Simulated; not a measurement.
Si2H6S and related structures: several calculations on one system

**1. Relaxation**

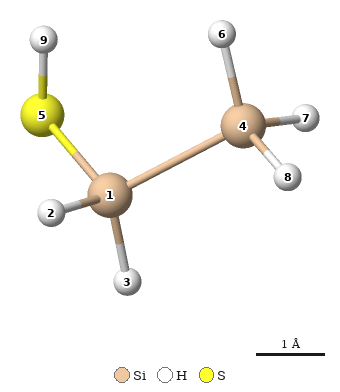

Starting structure of Si₂H₆S. The picture is a ball-and-stick view, seen from a free direction.

It is one of the separated products of a reaction.

Method: RKS PBE0-D4/def2-TZVP.

The input:
```yaml
crystal:
  periodic: [false, false, false]
  atoms:
    - {symbol: Si, position_ang: [-0.554755, 0.856737, -0.973830]}
    - {symbol: H, position_ang: [-0.266922, 2.085358, -1.763653]}
    - {symbol: H, position_ang: [-2.028086, 0.689662, -0.883277]}
    - {symbol: Si, position_ang: [0.429295, 0.987752, 1.142993]}
    - {symbol: S, position_ang: [0.114472, -0.905644, -2.001082]}
    - {symbol: H, position_ang: [1.909186, 0.952543, 0.984232]}
    - {symbol: H, position_ang: [0.005900, -0.168273, 1.974346]}
    - {symbol: H, position_ang: [0.053070, 2.253821, 1.829088]}
    - {symbol: H, position_ang: [1.422234, -0.651634, -1.824313]}
basis:
  gaussian: {orbitals: def2-TZVP}
hamiltonian: {xc: pbe0, dispersion: d4}
relax: {f_tol: 0.005, max_steps: 200}
```

Command:
```bash
dft run in.yaml --threads 4 --pin off --events-out ev --progress --plain --max-ram 9574MiB
```

Q: What does the optimiser find from here?

A: The energy falls by 0.02 kJ/mol in 5 geometry steps. Largest force component: 0.021 eV/Å at the start, 0.0037 eV/Å at the end. H9 moves most after the best rigid fit: 0.027 Å. Largest moves by element: H 0.027 Å, S 0.016 Å, Si 0.004 Å. The run took 12 s on 4 threads of Arm Neoverse V1 (shared host).

Final geometry:

```xyz
9

Si   -0.5520    0.8543   -0.9735
H    -0.2601    2.0787   -1.7685
H    -2.0259    0.6923   -0.8813
Si    0.4283    0.9901    1.1449
S     0.1121   -0.9153   -1.9882
H     1.9087    0.9539    0.9921
H     0.0022   -0.1675    1.9739
H     0.0510    2.2542    1.8342
H     1.4200   -0.6405   -1.8492
```

**2. Relaxation**

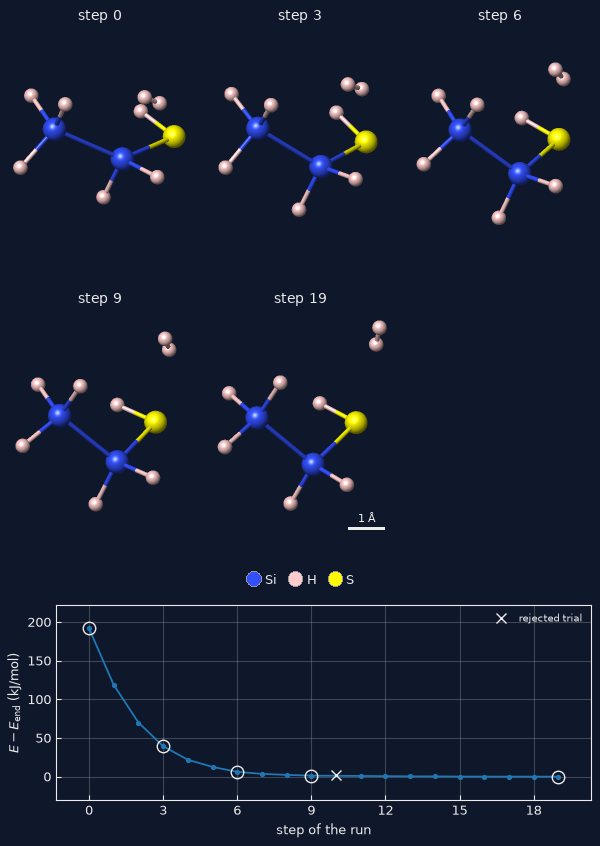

Frames of a relaxation of Si2H8S (started from a transition state, displaced along its imaginary mode), marked on the history of the run. The picture is a ball-and-stick view, seen from a free direction.

Method: RKS PBE0-D4/def2-TZVP.

Input
```yaml
crystal:
  periodic: [false, false, false]
  atoms:
    - {symbol: Si, position_ang: [-0.533491, 0.236533, -0.606893]}
    - {symbol: H, position_ang: [-0.264947, -1.507819, 0.124881]}
    - {symbol: H, position_ang: [-0.271724, 1.409729, -1.417186]}
    - {symbol: H, position_ang: [-2.000327, -0.012905, -0.534094]}
    - {symbol: Si, position_ang: [0.333127, 0.874027, 1.538022]}
    - {symbol: H, position_ang: [-0.268240, -1.664812, -0.562569]}
    - {symbol: S, position_ang: [-0.002162, -1.231438, -2.374727]}
    - {symbol: H, position_ang: [1.788644, 0.570985, 1.532380]}
    - {symbol: H, position_ang: [-0.291901, 0.144894, 2.676127]}
    - {symbol: H, position_ang: [0.172252, 2.341392, 1.766535]}
    - {symbol: H, position_ang: [1.338970, -1.160687, -2.142278]}
basis:
  gaussian: {orbitals: def2-TZVP}
hamiltonian: {xc: pbe0, dispersion: d4}
relax: {f_tol: 0.005, max_steps: 200}
```

Run as
```bash
dft run in.yaml --threads 4 --pin off --events-out ev --progress --plain --max-ram 9574MiB
```

> What happens along the run?

After 18 accepted moves (19 points after the start) the energy has fallen by 191.7 kJ/mol. The largest force component goes from 4 to 0.0029 eV/Å. The line search rejected the trial step at point 10 of the run, counted from 0. The atom that moves furthest after the best rigid fit is H2 (1.99 Å). Largest moves by element: H 1.99 Å, Si 0.74 Å, S 0.55 Å. Near-neighbour distances that change, for instance: Si1–H2 1.911 → 4.583 Å, Si1–H6 1.920 → 3.975 Å, H6–S7 1.882 → 3.184 Å, Si1–S7 2.358 → 2.147 Å. Among the angles between lasting bonds that change: Si5–Si1–S7 138.9° → 110.4°, H3–Si1–S7 92.5° → 111.3°, H3–Si1–Si5 102.7° → 110.7°. Among other motions, groups turn about Si1–Si5 by about 20°. The run took 43 s on 4 threads of Arm Neoverse V1, on a shared host. From step 0 to 3: H2 moves most (0.55 Å), energy −152.3 kJ/mol. From step 3 to 6: H2 moves most (0.59 Å), energy −33.2 kJ/mol. From step 6 to 9: H2 moves most (0.51 Å), energy −4.97 kJ/mol. From step 9 to 19: H2 moves most (0.49 Å), energy −1.24 kJ/mol.

**3. Reaction**

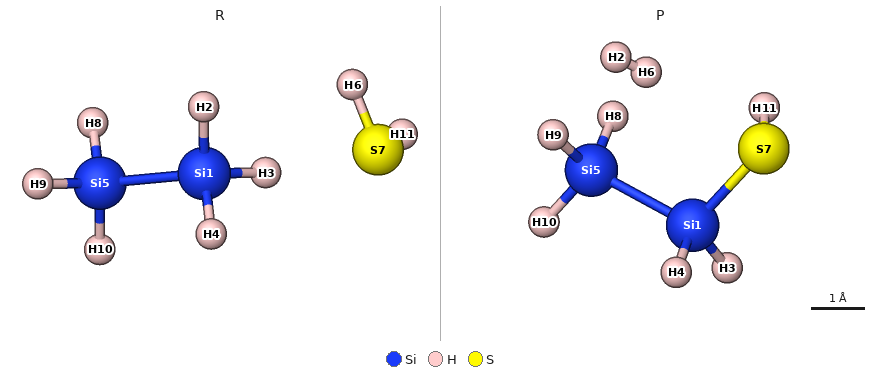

Reactant (R) and product (P) of one elementary step of Si$_{2}$H$_{8}$S. Style: ball-and-stick. Shown at a tilt.

Stationary points at PBE0-D4/def2-TZVP, single-point energies with CCSD(T)/CBS (def2-TZVPP where no basis is named). The energies are electronic, without zero-point or thermal terms, and both ends are the minima reached downhill from the saddle, with any fragments still in contact. CCSD(T)/CBS stands for a frozen-core estimate: MP2 correlation extrapolated from def2-TZVPP and def2-QZVPP, CCSD(T) minus MP2 from the smaller set.

R:
```xyz
11

Si   -0.1798    0.1385    0.1311
H     0.1662   -1.2935    0.3352
H     0.6810    0.6922   -0.9480
H    -1.6049    0.2463   -0.2735
Si    0.1873    1.3252    2.1150
H     0.0415   -2.7952   -2.4368
S    -0.6177   -1.8614   -3.1388
H     1.6138    1.2214    2.5270
H    -0.6593    0.7825    3.2121
H    -0.1453    2.7641    1.9316
H     0.5174   -1.2202   -3.4547
```

P:
```xyz
11

Si   -0.5491    0.8968   -0.9404
H    -0.6130   -3.2971    0.9064
H    -0.2607    2.1624   -1.6693
H    -2.0222    0.7157   -0.8760
Si    0.4080    0.9370    1.1924
H    -0.4446   -2.8738    0.3140
S     0.1456   -0.8119   -2.0389
H     1.8900    0.9192    1.0508
H    -0.0170   -0.2588    1.9645
H     0.0141    2.1676    1.9311
H     1.4492   -0.5574   -1.8343
```

Question: Predict the saddle point between them and the barrier.

Answer: Counted by bonded pieces, R holds H₂S + Si₂H₆ and P holds H₂ + Si₂H₆S. From R over the saddle to P, bonds form: Si1–S7 (3.86 → 2.52 → 2.15 Å), H2–H6 (3.16 → 1.07 → 0.75 Å). Bonds break: Si1–H2 (1.49 → 1.70 → 4.58 Å), H6–S7 (1.34 → 1.59 → 3.18 Å). The saddle has one imaginary mode, 1291i cm⁻¹. With CCSD(T)/CBS the barrier is 52.1 kcal/mol from R and 59.9 kcal/mol from P, and P lies 7.8 kcal/mol below R.

Saddle geometry:

```xyz
11

Si   -0.5789    0.1950   -0.4784
H    -0.3180   -1.3632    0.1621
H    -0.2463    1.3182   -1.4167
H    -2.0500    0.0122   -0.4951
Si    0.3337    0.9048    1.5673
H    -0.1724   -1.6858   -0.8461
S     0.0173   -1.3363   -2.3854
H     1.7882    0.5758    1.5559
H    -0.2972    0.1635    2.6931
H     0.1958    2.3715    1.7920
H     1.3280   -1.1559   -2.1485
```

The saddle point in the same view, with dashed sticks for the bonds that form or break:

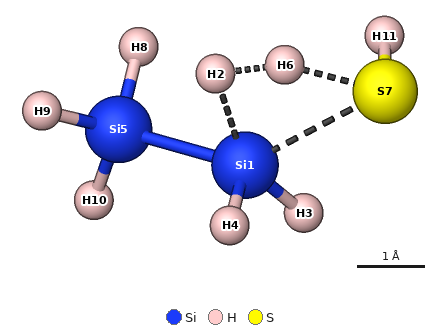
